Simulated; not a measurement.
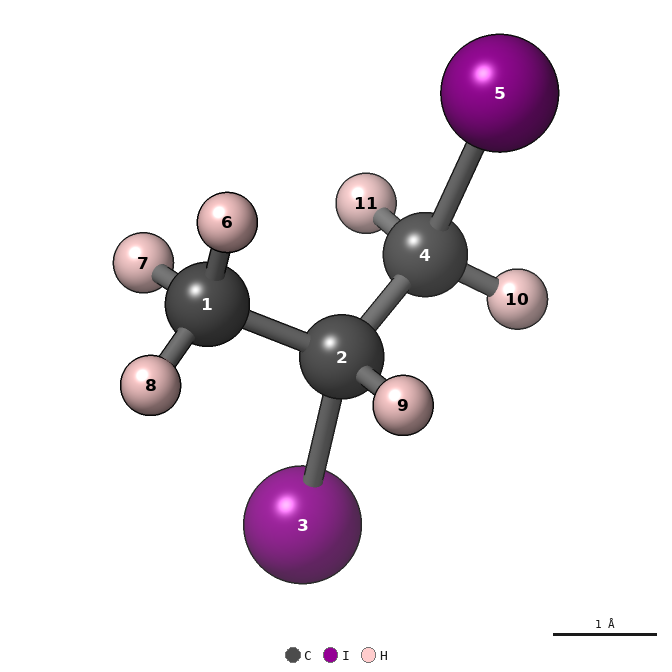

(Drawn from a calculation with the program.)

Atoms carry their numbers in the input. The species has charge +1 and is a spin doublet. Geometry: the geometry of the neutral molecule.

What is the geometry at C1?

Answer. C1 has 4 neighbours (C2 at 1.51, H6 at 1.09, H7 at 1.09, H8 at 1.09 Å); the arrangement is tetrahedral.

How are the neighbours of atom 2 arranged?

Answer. C2 has 4 neighbours (C1 at 1.51, I3 at 2.18, C4 at 1.50, H9 at 1.09 Å); the arrangement is tetrahedral.

What is the geometry at C4?

Answer. C4 has 4 neighbours (C2 at 1.50, I5 at 2.16, H10 at 1.09, H11 at 1.09 Å); the arrangement is tetrahedral.

What is the dihedral angle I3–C2–C4–I5?

Answer. 172° in size, that is anti.

The PBE-D4/def2-TZVPP run behind this (11 atoms in its input) took 28 s (wall time) on one NVIDIA H100 GPU, with 2 threads of AMD EPYC 7R13. The host and GPU were shared, and the program was a development build.
